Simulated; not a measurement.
**The stack of 2H-MoS2 under Nb2CCl2 MXene, upper layer turned by 180° between two gates**

How do the bands of the stack of 2H-MoS2 under Nb2CCl2 MXene, upper layer turned by 180° follow a displacement field between two gates?

Program: an electronic-structure code. Level of theory: plane-wave DFT, PBE-D3(BJ), built-in PAW, in the first sound run; inputs show where later runs differ. Results are calculated unless marked as measured.

## Step 1: The starting structure

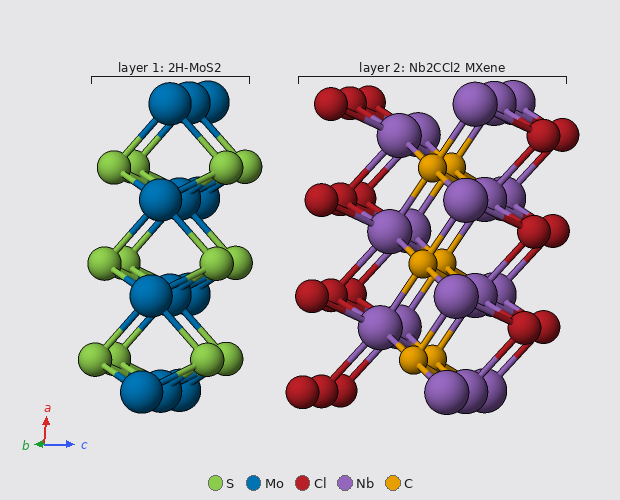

Start, viewed from the side, with the c axis across the page; sulfur green, molybdenum blue, chlorine red, niobium purple, carbon orange. 3×2×1 cells are drawn. Bonds to atoms that aren't drawn are left out. Some periodic images of atoms are drawn too.

The cell holds 8 atoms: 2 S, 1 Mo, 2 Cl, 2 Nb and 1 C. Cell: a = 3.165 Å, b = 3.165 Å, c = 55.417 Å, α = 90.0°, β = 90.0°, γ = 120.0°. Regions: layer 1: 2H-MoS2, 3 atoms (2 S and 1 Mo); layer 2: Nb2CCl2 MXene, 5 atoms (2 Cl, 2 Nb and 1 C). Vacuum lies along c.

## Step 2: Relaxing the slab

The starting cell is a guess, so the in-plane lattice and the atoms are relaxed first, with the slab cut off from its images along the normal.

input.yaml reads:

```yaml
crystal:
  lattice:
    - [3.165288, 0.0, 0.0]
    - [-1.582644, 2.7412198183, 0.0]
    - [0.0, 0.0, 55.4172302999]
  atoms:
    - { symbol: S, position: [0.3333333333, 0.6666666667, 0.3897704718] }
    - { symbol: Mo, position: [0.0, 0.0, 0.4192071445] }
    - { symbol: S, position: [0.3333333333, 0.6666666667, 0.4486438172] }
    - { symbol: Cl, position: [0.0, 0.0, 0.5036808514] }
    - { symbol: Nb, position: [0.6666666667, 0.3333333333, 0.5345229364] }
    - { symbol: C, position: [0.3333333333, 0.6666666667, 0.5569551898] }
    - { symbol: Nb, position: [0.0, 0.0, 0.5793874432] }
    - { symbol: Cl, position: [0.6666666667, 0.3333333333, 0.6102295282] }
  periodic: [true, true, false]
kpoints:
  mp_grid: { grid: [12, 12, 1] }
hamiltonian:
  xc: pbe
  dispersion: d3bj
scf:
  occupations: { method: fermi_dirac, width: 0.05 }
  convergence: { dr2_threshold: 1.0e-09 }
relax:
  f_tol: 0.004
  max_steps: 90
  cell: {}
output:
  write_potential: true
  write_density: true
  volumetric_format: npy
```

Launch:

```sh
> dft run input.yaml --threads 4 --pin off --max-ram 6144MiB --backend cpu --events-out ev --progress --plain --runs-dir out
```

Numbers of over 12 decimals in the logs are rounded to 6 here.

The program printed:

```text
Warning: relax.cell: scf.convergence.dr2_threshold = 1e-9 eV is looser than the 1.62072806755e-10 eV advised for a relaxation that steers and ends on the stress (1e-10 eV for each atom of the cell: 8, times the square of relax.cell.stress_2d_tol = 0.05 N/m over 22.2 Å (the atoms' height at the walk's start and 5 Å past either face), 2.251e-2 GPa, over a crystal's default 0.05). What an SCF threshold leaves in a stress goes as its square root, and in the free energy as the threshold itself, and one threshold admits the most on a small cell: [figures from the program's tests cut] Set scf.convergence.dr2_threshold to 1.62072806755e-10 eV or tighter. [rest of the remark cut]
Engine: dft, aarch64-unknown-linux-gnu
Pseudopotentials: kind: paw
Pseudopotential: S, paw, valence charge 6, recommended cutoff 420 eV (normal), S.paw
Pseudopotential: Mo, paw, valence charge 14, recommended cutoff 420 eV (normal), Mo.paw
Pseudopotential: Cl, paw, valence charge 7, recommended cutoff 420 eV (normal), Cl.paw
Pseudopotential: Nb, paw, valence charge 13, recommended cutoff 420 eV (normal), Nb.paw
Pseudopotential: C, paw, valence charge 4, recommended cutoff 420 eV (normal), C.paw
Functional definition: PBE
  parameter kappa = 0.804
  parameter beta = 0.066725
  exchange = pbe_x(kappa = kappa, mu = beta*pi^2/3)
  correlation = pbe_c(beta = beta)
Crystal: 8 atoms, lattice volume = 480.841 Å³
Basis set: ecut = 420 eV, 9281 PW (Γ), exchange–correlation on 48×48×750 points (8 copies of the dense FFT grid, shifted against one another)
Bands: 43, of which v1, the nominal top of the filled ones, is band 35 counted from 1 (34 counted from 0)
Symmetry: 6 space group operations
Space group: P3m1 (ITA 156), of the structure as read, at distance tolerance 7.8e-5 Å
k-points: 19 of 144 (time reversal used)
Non-local potential: S, projectors of the file, l = 0: 2, l = 1: 2, l = 2: 2
Non-local potential: Mo, projectors of the file, l = 0: 3, l = 1: 2, l = 2: 2, l = 3: 1
Non-local potential: Cl, projectors of the file, l = 0: 2, l = 1: 2, l = 2: 2
Non-local potential: Nb, projectors of the file, l = 0: 3, l = 1: 2, l = 2: 2, l = 3: 1
Non-local potential: C, projectors of the file, l = 0: 2, l = 1: 2, l = 2: 1
PAW form: soft (Blöchl's): semilocal exchange-correlation on the pseudo side does not see the compensation charge
PAW one-centre angular grid: S, 110 points (default); XC on 64 Gauss nodes
PAW one-centre angular grid: Mo, 590 points (default); XC on 64 Gauss nodes
PAW one-centre angular grid: Cl, 110 points (default); XC on 64 Gauss nodes
PAW one-centre angular grid: Nb, 590 points (default); XC on 64 Gauss nodes
PAW one-centre angular grid: C, 110 points (default); XC on 64 Gauss nodes
Initial density: superposition of atomic densities (neutral atoms: chi_scale 0, normalization atom), corrected by the library's trained network
Initial wavefunctions: pseudopotential atomic-orbital guess
Functional: x = pbe(κ = 0.804, μ = 0.219515), c = pbe(β = 0.066725)
SCF iter   1: F=—  HF=-18284.520313 eV  |F-HF|=—  |Δ(HF+E_count)|=         —  Δρ=4.29e-3  dr2=7.79e-1  ethr=1.77e-3  ⟨swp⟩=12.8  Hψ=5548  notcnv=0
preconditioner: auto → LDOS  [metal: Δε(μ)=0.143 eV  Ē_g=8.199 eV  σ=0.050 eV  W_gap=0.48  n_scr=34 (ndim 8)  ℏωp=11.5 eV  f_vac=0.715  D(μ)=2.72/eV (n_scr^D=16)  β→1.0]
SCF iter   2: F=—  HF=-18284.984592 eV  |F-HF|=—  |Δ(HF+E_count)|=   4.64e-1  Δρ=1.53e-2  dr2=4.97e1  ethr=1.11e-3  ⟨swp⟩=4.5  Hψ=1849  notcnv=0  defer=13  recentre
SCF iter   3: F=—  HF=-18284.490918 eV  |F-HF|=—  |Δ(HF+E_count)|=   4.94e-1  Δρ=3.34e-3  dr2=4.73e-1  ethr=1.11e-3  ⟨swp⟩=3.8  Hψ=1499  notcnv=0  defer=3
SCF iter   4: F=—  HF=-18284.476236 eV  |F-HF|=—  |Δ(HF+E_count)|=   1.47e-2  Δρ=2.47e-3  dr2=4.33e-1  ethr=6.75e-4  ⟨swp⟩=1.8  Hψ=998  notcnv=0  defer=6
SCF iter   5: F=—  HF=-18284.456065 eV  |F-HF|=—  |Δ(HF+E_count)|=   2.02e-2  Δρ=1.60e-3  dr2=2.59e-1  ethr=6.19e-4  ⟨swp⟩=2.5  Hψ=1043  notcnv=0  defer=7
SCF iter   6: F=—  HF=-18284.450784 eV  |F-HF|=—  |Δ(HF+E_count)|=   5.28e-3  Δρ=1.06e-3  dr2=2.15e-1  ethr=3.70e-4  ⟨swp⟩=1.9  Hψ=1000  notcnv=0  defer=8
SCF iter   7: F=—  HF=-18284.445019 eV  |F-HF|=—  |Δ(HF+E_count)|=   5.76e-3  Δρ=8.47e-4  dr2=1.48e-1  ethr=3.06e-4  ⟨swp⟩=1.4  Hψ=928  notcnv=0  defer=8
SCF iter   8: F=—  HF=-18284.437871 eV  |F-HF|=—  |Δ(HF+E_count)|=   7.15e-3  Δρ=7.25e-4  dr2=8.01e-2  ethr=2.12e-4  ⟨swp⟩=2.0  Hψ=892  notcnv=0  defer=8
SCF iter   9: F=—  HF=-18284.434913 eV  |F-HF|=—  |Δ(HF+E_count)|=   2.96e-3  Δρ=4.48e-4  dr2=4.89e-2  ethr=1.14e-4  ⟨swp⟩=1.7  Hψ=948  notcnv=0  defer=7
SCF iter  10: F=—  HF=-18284.432150 eV  |F-HF|=—  |Δ(HF+E_count)|=   2.76e-3  Δρ=3.11e-4  dr2=1.56e-3  ethr=6.98e-5  ⟨swp⟩=2.7  Hψ=1094  notcnv=0  defer=6
SCF iter  11: F=—  HF=-18284.432235 eV  |F-HF|=—  |Δ(HF+E_count)|=   8.50e-5  Δρ=1.37e-4  dr2=6.75e-4  ethr=2.22e-6  ⟨swp⟩=3.3  Hψ=1582  notcnv=0  defer=3
SCF iter  12: F=—  HF=-18284.432196 eV  |F-HF|=—  |Δ(HF+E_count)|=   3.90e-5  Δρ=6.10e-5  dr2=8.75e-5  ethr=9.64e-7  ⟨swp⟩=2.7  Hψ=1231  notcnv=0  defer=3
SCF iter  13: F=—  HF=-18284.432236 eV  |F-HF|=—  |Δ(HF+E_count)|=   4.02e-5  Δρ=4.46e-5  dr2=5.50e-4  ethr=1.25e-7  ⟨swp⟩=3.1  Hψ=1584  notcnv=0  defer=3
SCF iter  14: F=—  HF=-18284.432242 eV  |F-HF|=—  |Δ(HF+E_count)|=   6.39e-6  Δρ=4.52e-5  dr2=5.38e-4  ethr=1.25e-7  ⟨swp⟩=2.5  Hψ=1238  notcnv=0  defer=3
SCF iter  15: F=—  HF=-18284.432210 eV  |F-HF|=—  |Δ(HF+E_count)|=   3.24e-5  Δρ=2.31e-5  dr2=1.57e-4  ethr=1.25e-7  ⟨swp⟩=1.5  Hψ=917  notcnv=0  defer=3
SCF iter  16: F=—  HF=-18284.432206 eV  |F-HF|=—  |Δ(HF+E_count)|=   3.41e-6  Δρ=4.91e-6  dr2=2.28e-6  ethr=1.25e-7  ⟨swp⟩=1.5  Hψ=896  notcnv=0  defer=3
SCF iter  17: F=—  HF=-18284.431869 eV  |F-HF|=—  |Δ(HF+E_count)|=   3.38e-4  Δρ=1.87e-6  dr2=5.39e-8  ethr=3.26e-9  ⟨swp⟩=2.8  Hψ=1464  notcnv=0  defer=3
SCF iter  18: F=—  HF=-18284.431869 eV  |F-HF|=—  |Δ(HF+E_count)|=   3.13e-8  Δρ=1.10e-6  dr2=3.26e-8  ethr=7.69e-11  ⟨swp⟩=3.2  Hψ=1812  notcnv=0  defer=3
SCF iter  19: F=—  HF=-18284.431869 eV  |F-HF|=—  |Δ(HF+E_count)|=   1.04e-8  Δρ=5.20e-7  dr2=9.20e-9  ethr=4.65e-11  ⟨swp⟩=2.4  Hψ=1150  notcnv=0  defer=3
SCF iter  20: F=-18284.431869 eV  HF=-18284.431869 eV  |F-HF|=9.06e-10  |Δ(HF+E_count)|=   4.44e-9  Δρ=2.23e-7  dr2=8.05e-10  ethr=1.43e-12  ⟨swp⟩=10.7  Hψ=7531  notcnv=0
SCF 1 converged in 20 iterations: F = -18284.431869 eV  dr2 = 8.05e-10
  greatest PAW one-centre occupation: 0.998 electrons in one spin orbital (limit 2), on the Mo atom at site 1 (counted from 0), in its partial waves of l = 0
[...]
relax step   4: F+E_penalty+E_count = -18285.13521024 eV  Δ(F+E_penalty+E_count) = -9.894e-3 eV  max|allowed force component| = 1.104e-1 eV/Å  Δτ_max = 0.0914 Å  P = -0.208 N/m  Ω = 503.422 Å³  energy of the carried Pulay correction = -2.028e-3 eV  fix = [c, alpha, beta]  reactions: c -0.000 N/m  (12 SCF iters, accepted)
[...]
relax step   5: F+E_penalty+E_count = -18285.13618375 eV  Δ(F+E_penalty+E_count) = -9.735e-4 eV  max|allowed force component| = 6.654e-2 eV/Å  Δτ_max = 0.0152 Å  P = -0.098 N/m  Ω = 503.170 Å³  energy of the carried Pulay correction = -2.006e-3 eV  fix = [c, alpha, beta]  reactions: c -0.000 N/m  (10 SCF iters, accepted)
[...]
relax step   6: F+E_penalty+E_count = -18285.13663974 eV  Δ(F+E_penalty+E_count) = -4.560e-4 eV  max|allowed force component| = 3.581e-2 eV/Å  Δτ_max = 0.0110 Å  P = -0.045 N/m  Ω = 503.069 Å³  energy of the carried Pulay correction = -1.997e-3 eV  fix = [c, alpha, beta]  reactions: c -0.000 N/m  (10 SCF iters, accepted)
[...]
relax step   7: F+E_penalty+E_count = -18285.13703567 eV  Δ(F+E_penalty+E_count) = -3.959e-4 eV  max|allowed force component| = 9.334e-3 eV/Å  Δτ_max = 0.0273 Å  P = +0.001 N/m  Ω = 503.029 Å³  energy of the carried Pulay correction = -1.994e-3 eV  fix = [c, alpha, beta]  reactions: c +0.000 N/m  (10 SCF iters, accepted)
[...]
relax step   8: F+E_penalty+E_count = -18285.13703683 eV  Δ(F+E_penalty+E_count) = -1.163e-6 eV  max|allowed force component| = 5.656e-3 eV/Å  Δτ_max = 0.0013 Å  P = -0.006 N/m  Ω = 503.076 Å³  energy of the carried Pulay correction = -1.998e-3 eV  fix = [c, alpha, beta]  reactions: c -0.000 N/m  (8 SCF iters, accepted)
[...]
relax step   9: F+E_penalty+E_count = -18285.13703835 eV  Δ(F+E_penalty+E_count) = -1.524e-6 eV  max|allowed force component| = 7.114e-4 eV/Å  Δτ_max = 0.0005 Å  P = +0.001 N/m  Ω = 503.076 Å³  energy of the carried Pulay correction = -1.998e-3 eV  fix = [c, alpha, beta]  reactions: c +0.000 N/m  (7 SCF iters, accepted)
Initial wavefunctions: pseudopotential atomic-orbital guess (no wavefunctions were taken with the density)
iter 1 solved again at ethr=1.35e-7 eV; its pass at ethr=3.10e-3 eV (dr2=9.42e-5 eV) is discarded
SCF iter   1: F=—  HF=-18285.139531 eV  |F-HF|=—  |Δ(HF+E_count)|=         —  Δρ=6.08e-5  dr2=2.62e-6  ethr=1.35e-7  ⟨swp⟩=6.6  Hψ=9789  notcnv=0
SCF iter   2: F=—  HF=-18285.139514 eV  |F-HF|=—  |Δ(HF+E_count)|=   1.72e-5  Δρ=1.97e-5  dr2=2.68e-6  ethr=3.75e-9  ⟨swp⟩=3.7  Hψ=2014  notcnv=0
SCF iter   3: F=—  HF=-18285.139506 eV  |F-HF|=—  |Δ(HF+E_count)|=   7.64e-6  Δρ=9.42e-6  dr2=7.19e-7  ethr=3.75e-9  ⟨swp⟩=2.6  Hψ=1254  notcnv=0
SCF iter   4: F=—  HF=-18285.139512 eV  |F-HF|=—  |Δ(HF+E_count)|=   5.74e-6  Δρ=4.01e-6  dr2=3.80e-7  ethr=1.03e-9  ⟨swp⟩=3.1  Hψ=1498  notcnv=0
SCF iter   5: F=—  HF=-18285.139512 eV  |F-HF|=—  |Δ(HF+E_count)|=   7.66e-7  Δρ=1.05e-6  dr2=4.87e-9  ethr=5.43e-10  ⟨swp⟩=2.8  Hψ=1223  notcnv=0
SCF iter   6: F=—  HF=-18285.139513 eV  |F-HF|=—  |Δ(HF+E_count)|=   4.82e-7  Δρ=5.55e-7  dr2=3.44e-9  ethr=6.96e-12  ⟨swp⟩=4.1  Hψ=2159  notcnv=0
SCF iter   7: F=-18285.139513 eV  HF=-18285.139513 eV  |F-HF|=1.10e-8  |Δ(HF+E_count)|=   8.07e-8  Δρ=2.27e-7  dr2=1.41e-10  ethr=1.43e-12  ⟨swp⟩=13.8  Hψ=7663  notcnv=0
SCF 10 converged in 7 iterations: F = -18285.139513 eV  dr2 = 1.41e-10
relax step  10: F+E_penalty+E_count = -18285.13951296 eV  Δ(F+E_penalty+E_count) = -2.475e-3 eV  max|allowed force component| = 7.270e-4 eV/Å  Δτ_max = 0.0000 Å  P = +0.036 N/m  Ω = 503.076 Å³  fix = [c, alpha, beta]  reactions: c +0.000 N/m  stress off target by 3.58e-2 N/m on what of the cell is left free  SCF on the basis re-selected at this cell (its energy is not comparable with the rows above)  (7 SCF iters)
basis re-selected at this cell: Δ(F+E_penalty+E_count) = -2.475e-3 eV, ΔP = +0.035 N/m vs the last step (what re-selecting the basis moved, of the pressure what is left beyond the Pulay correction that the steps carried, after the strain that the cell walked since its last selection, with what the two solves' SCF thresholds leave and, on support functions, any second-order correction that the steps lacked; it is no m [...]
WARN: The input density's exchange-correlation potential varies sharply where the density is thin. Do not read a vacuum level from v_tot or v_xc, or from such a field of the output density. On a cell that repeats whose density bears no net charge and no dipole along the vacuum's axis use v_es (v_loc + v_h of the components); under efield.dipole_correction with no amplitude use v_es + v_field, which holds any external [...]
SCF converged after 7 iterations
Free energy (F): -18285.139513 eV
Harris-Foulkes:  -18285.139513 eV  (|F-HF|=1.10e-8)
Internal energy: -18285.129715 eV  (E = F + TS)
E sigma→0 (E₀):  -18285.134614 eV
Entropy (-TS):   -0.009798 eV (-1.225 meV/atom)
Fermi energy:    -4.356177 eV
--- Per-component energies (eV) ---
  E_band       = -1567.198044
  E_kinetic    = 1861.386032
  E_local      = -458361.109022  (includes V_loc(G=0)·N_el)
  E_nonlocal   = 521.114240
  E_hartree    = 227958.457348
  E_xc         = -994.572459
  E_vxc        = -1138.281346  (∫ρ·V_xc dr)
  E_paw        = -11965.111395  (= ΣΔE_a)
  E_vpaw       = -367.224202  (= ΣTr[D̂ρ^β])
  E_aug_tail   = 0.000243  (compensation charges beyond the density's cutoff)
  E_ewald      = 222697.629599
  E_disp       = -2.924301  (pairwise vdW)
  E_smearing   = -0.009798  (= −TS)
  E_closure    = -0.000000  (closes the sum)
  Σ components = -18285.139513   (vs F -18285.139513, Δ=0.00e0)
--- Forces (eV/Å), atoms counted from 1 ---
  atom   1  S      0.00000000     0.00000000     0.00024930
  atom   2  Mo    -0.00000000     0.00000000    -0.00003088
  atom   3  S      0.00000000     0.00000000    -0.00012908
  atom   4  Cl     0.00000000     0.00000000    -0.00006833
  atom   5  Nb     0.00000000     0.00000000     0.00020431
  atom   6  C      0.00000000     0.00000000     0.00072722
  atom   7  Nb     0.00000000     0.00000000    -0.00043155
  atom   8  Cl     0.00000000     0.00000000    -0.00051913
  max |Σ_I F_I| component: 1.85e-6 eV/Å
--- 2D stress c σ (N/m, compression-positive) ---
        0.035818       0.000000      -0.000000
       -0.000000       0.035818      -0.000000
       -0.000000      -0.000000       0.000000
  P = ½ c Tr σ = 0.0358 N/m
--- Band table (eV; the first three rows and the last of 19) ---
  k-point 0: bands = [... 31 lower, -7.1847, -5.9567, -5.9567, -5.5232, -5.0562, -3.4356, -3.4356, -3.1425, ... 4 higher]
  k-point 1: bands = [... 31 lower, -6.8429, -6.0712, -5.7688, -5.6103, -4.9957, -3.6232, -3.4146, -3.2585, ... 4 higher]
  k-point 2: bands = [... 31 lower, -6.7533, -6.5184, -5.9190, -5.3278, -4.8385, -3.8198, -3.3759, -3.3361, ... 4 higher]
  k-point 18: bands = [... 31 lower, -7.7984, -5.8374, -5.2345, -4.7960, -4.7844, -4.3407, -2.8844, -2.6447, ... 4 higher]
  the weakly bound empty levels are not read free of the cell's end (no_gap_told)
--- Relaxed structure (9 steps of the walk, 9 accepted, 1 SCFs on fresh bases) ---
  F+E_penalty+E_count = -18285.13951296 eV   max|allowed force component| = 7.270e-4 eV/Å   (the final SCF, on the basis selected at the relaxed cell)
  cell:  # Å, volume = 503.0758 Å³
    - [3.237643, 0, 0]
    - [-1.618822, 2.803881, 0]
    - [0, 0, 55.4172302999]
  atoms:
    - { symbol: S, position: [0.333333, 0.666667, 0.393389] }
    - { symbol: Mo, position: [-1.8503717076816733e-17, -3.238150488543904e-17, 0.421166] }
    - { symbol: S, position: [0.333333, 0.666667, 0.448886] }
    - { symbol: Cl, position: [-1.8503717076816635e-17, -3.238150488543885e-17, 0.503299] }
    - { symbol: Nb, position: [0.666667, 0.333333, 0.535858] }
    - { symbol: C, position: [0.333333, 0.666667, 0.555777] }
    - { symbol: Nb, position: [-1.850371707681663e-17, -3.238150488543884e-17, 0.575583] }
    - { symbol: Cl, position: [0.666667, 0.333333, 0.608439] }
```

Wall time 2.8 min (4 threads of Arm Neoverse V1, shared host); peak memory 1.1 GiB; 11 min of CPU time.

This run has no spin polarisation, although Mo can carry a moment.

Step by step:

```tsv
step	energy less that of the first step (eV)	largest force component (eV/Å)	volume (Å³)
1	0.0000	3.7150	480.84
2	-0.5885	1.9704	498.08
3	-0.6934	0.5201	501.34
4	-0.7033	0.1104	503.42
5	-0.7043	0.0665	503.17
6	-0.7048	0.0358	503.07
7	-0.7052	0.0093	503.03
8	-0.7052	0.0057	503.08
9	-0.7052	0.0007	503.08
10*	-0.7076	0.0007	503.08
```

Relaxation steps marked * repeat the geometry before them on a plane-wave basis chosen anew for their cell, so energy and pressure can jump there.

Forces are held to the 6 operations that the run works with; a distortion that breaks them can't arise in this run.

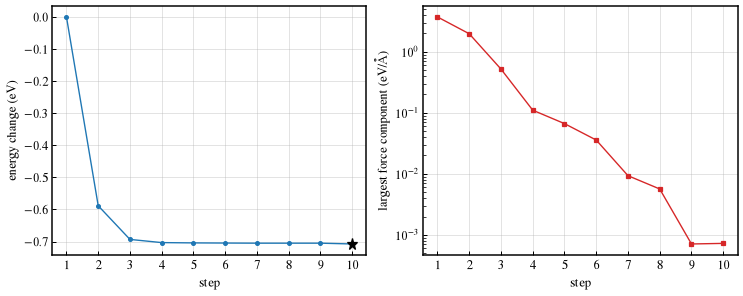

Energy and largest force along the relaxation. Stars mark steps on a basis chosen anew.

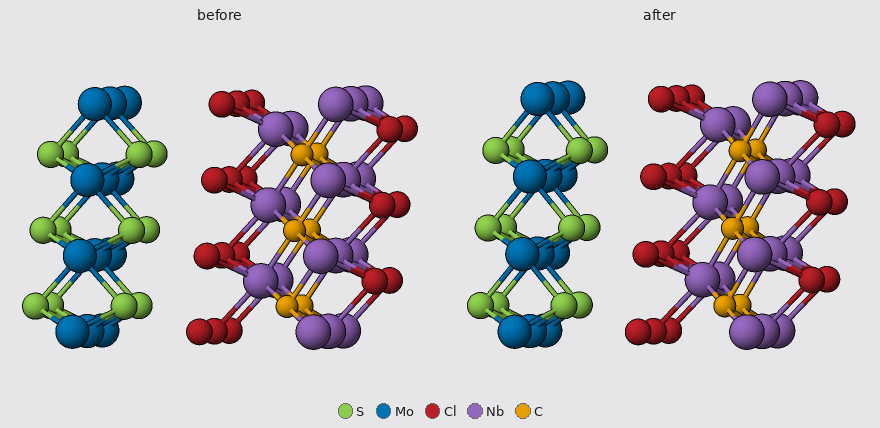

The structure before and after the relaxation, drawn at the same scale. Bonds to atoms that aren't drawn are left out.

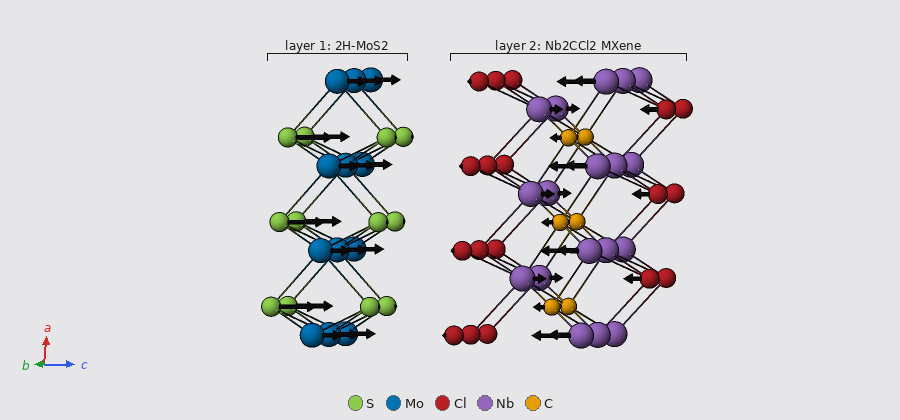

Displacements in the relaxation, exaggerated, measured against the changing cell; the longest in the cell stands for 0.21 Å. Bonds to atoms that aren't drawn are left out. 3×2×1 cells are drawn. Some periodic images of atoms are drawn too.

```tsv
cell as run	before	after	change
a (Å)	3.165	3.238	+2.3 %
b (Å)	3.165	3.238	+2.3 %
```

The atoms that moved most (Å, along periodic axes as changes of fractional coordinates times the final cell, across vacuum about the mean position):

```tsv
atom	dx	dy	dz	length
Nb7	0.000	0.000	-0.211	0.211
S1	0.000	0.000	0.201	0.201
Mo2	0.000	0.000	0.109	0.109
Cl8	0.000	0.000	-0.099	0.099
Nb5	0.000	0.000	0.074	0.074
C6	0.000	0.000	-0.065	0.065
Cl4	0.000	0.000	-0.021	0.021
S3	0.000	0.000	0.013	0.013
```

Numbers from this step:

```yaml
energy_at_zero_smearing: -18285.1346 eV
```

The lattice constant a goes from 3.165 to 3.238 Å.

[end of part 1 of 3]

[Logs are printed without paths, hosts, clocks, repeated set-up lines and the standing remarks that a program may print on its own settings, such as how far it seeks lower states.]

[Hosts, paths, dates, database ids (printed as entryN), source tags and the programs' standing remarks are cut or masked in the printed files.]

[Maps of the electrostatic potential energy from the program leave out the sawtooth potential of an applied field or a dipole correction, so their vacuum need not be flat; planar profiles and work functions include it.]
